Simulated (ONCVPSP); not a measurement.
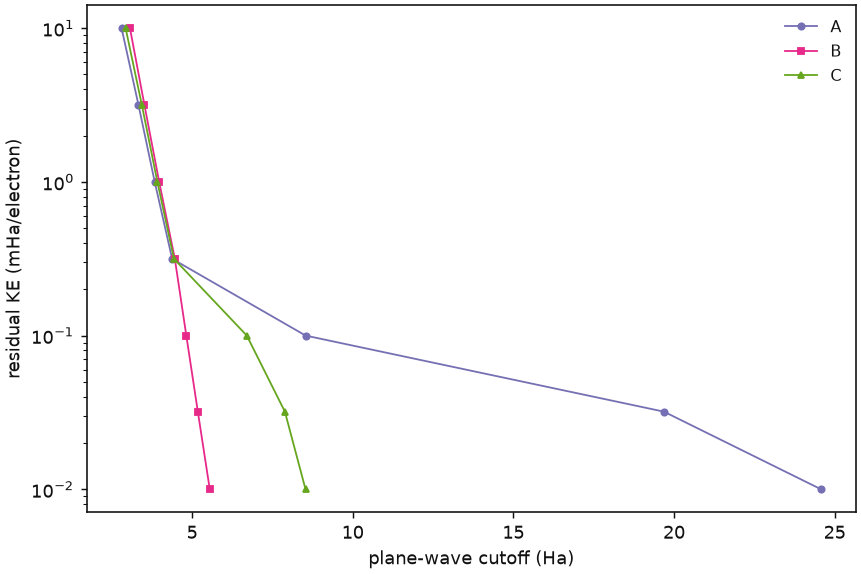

The residual kinetic energy of the 6p wave for 3 variants of one potential.

Base settings:

ONCVPSP 4.0.1 input (lines: element, Z, core and valence counts, functional; n l f; lmax; l rc ep ncon nbas qcut; lloc lpopt rc5 dvloc0; l nproj debl; icmod fcfact rcfact), PBE, scalar-relativistic:

```
  Ac 89.00   13    5        4      upf
    1    0    2.00
    2    0    2.00
    2    1    6.00
    3    0    2.00
    3    1    6.00
    3    2   10.00
    4    0    2.00
    4    1    6.00
    4    2   10.00
    4    3   14.00
    5    0    2.00
    5    1    6.00
    5    2   10.00
    6    0    2.00
    6    1    6.00
    6    2    1.00
    7    0    1.50
    7    1    0.50
    3
    0    2.50    0.00    4    8    4.30
    1    3.00    0.00    3    8    4.10
    2    3.65    0.00    3    8    5.20
    3    3.15    0.23    5    8    3.10
    4    5    1.95    0.00
    0    2    3.00
    1    2    3.30
    2    2    2.40
    3    1    2.30
    3    3.50    1.65
```

In the f channel the program set the typed energies aside and used -0.021 Ha.

The variants differ in the scale factor on all qcut: 0.69, 0.83, 1.15. Which curve belongs to which value?

A: 0.69; B: 0.83; C: 1.15.

What did the other tests of these runs give?

A: loose cutoff 9.3 Ha; bound ghosts flagged none; largest test error -36 meV. B: loose cutoff 5.8 Ha; bound ghosts flagged none; largest test error -32 meV. C: loose cutoff 8.4 Ha; bound ghosts flagged none; largest test error -29 meV. The loose cutoff is the first of the cutoffs at which the residual kinetic energy of the hardest occupied pseudo-wave falls to 1 and 0.1 mHa per electron.

Run times: 4 timed runs behind this needed 4.9 to 5.3 s of wall time each, on one thread (processor not recorded).
